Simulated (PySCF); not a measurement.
**C₇H₁₃OP: density, localisation and related maps**

```xyz
22

C     2.3792   -1.5229    0.4536
C     2.0705   -0.0734    0.6835
O     2.5141    0.5783    1.5929
P     0.9631    0.6910   -0.6168
C     0.8651    2.3842    0.1042
C    -0.6301    0.0244    0.1044
C    -1.9043    0.6619   -0.4825
C    -2.4942   -0.7411   -0.6758
C    -1.1129   -1.3494   -0.3952
H     3.0433   -1.5868   -0.4082
H     1.4690   -2.0674    0.2128
H     2.8696   -1.9588    1.3211
H     1.7735    2.9248   -0.1562
H     0.0092    2.9047   -0.3217
H     0.7791    2.3321    1.1887
H    -0.5966    0.0900    1.1957
H    -2.4527    1.3310    0.1774
H    -1.7189    1.1684   -1.4293
H    -3.2291   -0.9983    0.0844
H    -2.9137   -0.9480   -1.6577
H    -0.6060   -1.6645   -1.3066
H    -1.0874   -2.1609    0.3304
```

Geometry: GFN2-xTB.

Level of theory: PBE0/pcSseg-1, SCF density, gas phase, non-relativistic in PySCF.

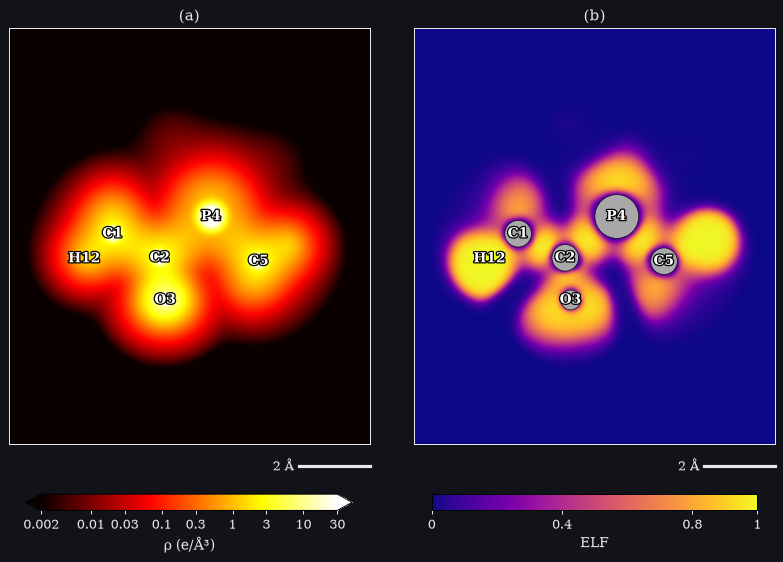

Figure 1. (a) total electron density; (b) electron localisation function on the plane of atoms C1, C2 and O3. Grey discs cover the atomic cores in the ELF map.

**What do the fields say about this system?**

Atoms in the plane: C, O, P and H.
C–O (1.20 Å): ρ at the midpoint is about 3.3 e/Å³; the ELF peaks at about 0.85 between the atoms: a short, multiple covalent bond.
C–C (1.50 Å): ρ at the midpoint is about 1.7 e/Å³; the ELF peaks at about 0.95 between the atoms, as expected for localised, covalent bonding.
C–P (1.84 Å): the density is about 1.1 e/Å³ at the midpoint; the ELF peaks at about 0.95 between the atoms (a covalent bond).
C–H (1.09 Å): the density is about 2 e/Å³ at the midpoint; the ELF climbs to about 1 towards the hydrogen, as it does in any bond to H (an ordinary covalent bond to hydrogen).
The ELF also peaks beside O3 and P4, away from the bonds: lone-pair regions.

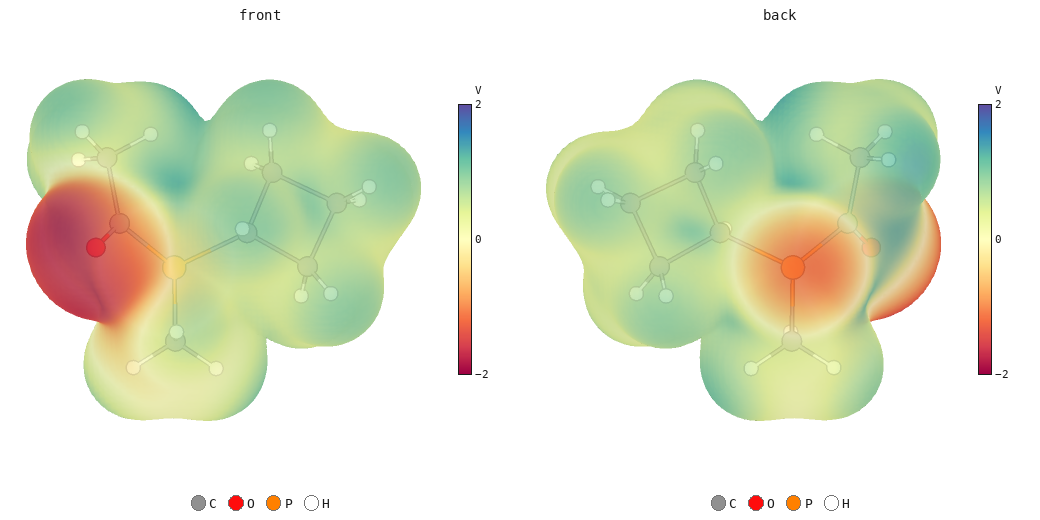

Figure 2. The electrostatic potential painted on the density surface at 0.004 e/bohr³, seen from the front and from behind; red is negative and blue positive.

**Where is the surface potential most negative and most positive?**

The most negative region (about −1.8 V, or −42 kcal/mol for a unit charge) lies over O3, the most positive (about +1.3 V, or +30 kcal/mol for a unit charge) over H10 and H11. O3 is a likely acceptor of a hydrogen bond.

Time and hardware: the PBE0/pcSseg-1 NMR shielding run behind this (22 atoms in its input) took 58 s of wall time on one thread of Arm Neoverse V1, with a peak memory of 0.99 GiB. The host was shared, so the time is rough.
